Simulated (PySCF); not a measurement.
C₄H₉O₂ (doublet)

Input

```
{"job": {"kind": "epr", "basis": "pcH-1"}, "charge": 0, "multiplicity": 2}
C      1.942294    -0.133862     0.433683
O      0.661070    -0.600341     0.713094
C     -0.274365    -0.292966    -0.271160
C     -1.566901    -1.035849     0.008963
C     -0.490595     1.287365    -0.221202
O      0.630327     1.930994    -0.492111
H      2.398984    -0.658271    -0.413073
H      1.838323     0.948068     0.136671
H      2.543362    -0.234689     1.333858
H      0.120766    -0.524452    -1.271390
H     -1.961814    -0.742826     0.977956
H     -2.302499    -0.818812    -0.759669
H     -1.373152    -2.105757     0.024986
H     -0.912016     1.523023     0.775436
H     -1.258201     1.466365    -0.997956
```

Run with:

```sh
OMP_NUM_THREADS=1 python probes_run.py task.json out
```

Geometry: GFN2-xTB.

Theory: UKS B3LYP, pcH-1 on C H O, non-relativistic, mean-field spin-orbit, GIAO in PySCF 2.14.0, density-fitted response routines.

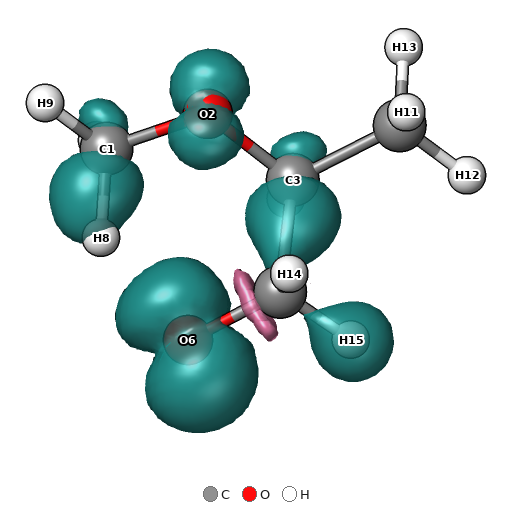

Figure 1. Isosurfaces of the spin density at +0.03 (teal) and −0.03 e/Å³ (pink), seen at a tilt.

### Describe the spin distribution.

The unpaired spin (1 electron) lies mostly on O6 (about 0.6), O2 (about 0.1), C3 (about 0.1) and C1 (about 0.1), in electrons by Hirshfeld's partition.

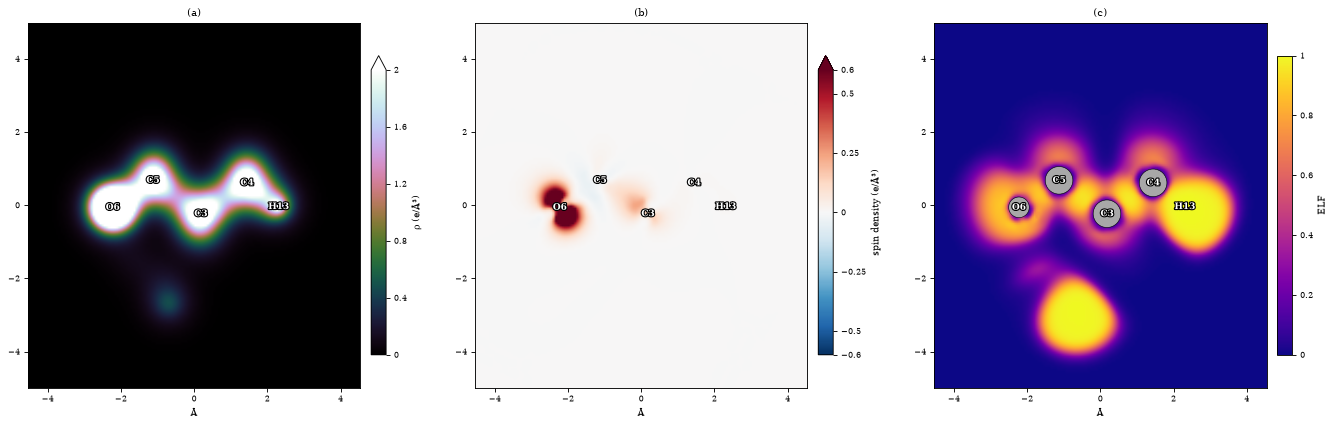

Figure 2. (a) electron density; (b) spin density; (c) ELF on the plane of atoms C4, C3 and C5. Grey discs cover the atomic cores in the ELF map.

### What does the map show?

- The section cuts through C, O and H sites.
- C–O (1.32 Å): the density is about 2.5 e/Å³ at the midpoint; the ELF peaks at about 0.90 between the atoms: a shared but strongly polarised pair.
- C–C (1.52 Å): ρ is about 1.7 e/Å³ halfway; the ELF peaks at about 0.95 between the atoms (a shared electron pair).
- C–H (1.09 Å): ρ at the midpoint is about 2 e/Å³; the ELF climbs to about 1 towards the hydrogen, as it does in any bond to H; a covalent bond by its length.
- C–C (1.60 Å): ρ at the midpoint is about 1.4 e/Å³; the ELF peaks at about 0.95 between the atoms, as expected for a covalent bond.
- The ELF also peaks beside O6, away from the bonds: non-bonding electrons, paired or unpaired.

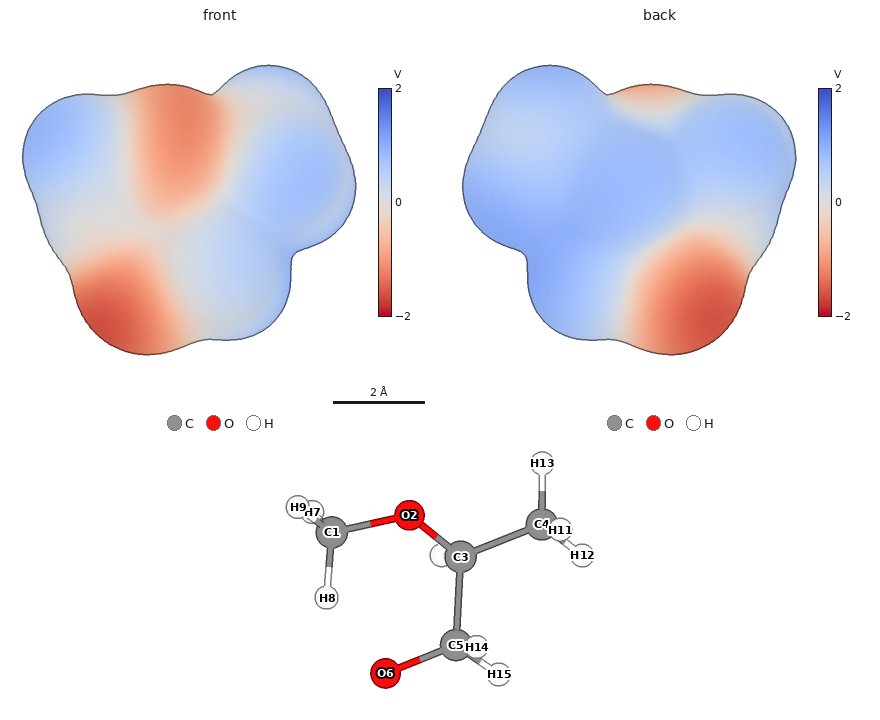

Figure 3. The molecular electrostatic potential painted on the density surface at 0.002 e/bohr³, seen from the front and from behind; red is negative and blue positive. The bare structure is drawn below in the same view.

### Describe the electrostatic potential map.

The most negative region (about −1.6 V, or −37 kcal/mol for a unit charge) lies over O6, the most positive (about +1.0 V, or +23 kcal/mol for a unit charge) over C3, H12 and H15. O6 is a likely acceptor of a hydrogen bond.

Timing: the PySCF run behind this (15 atoms in its input) took 49 s of wall time on one thread of Arm Neoverse V2, with a peak memory of 0.89 GiB. The host was shared with other jobs, which can slow a run.
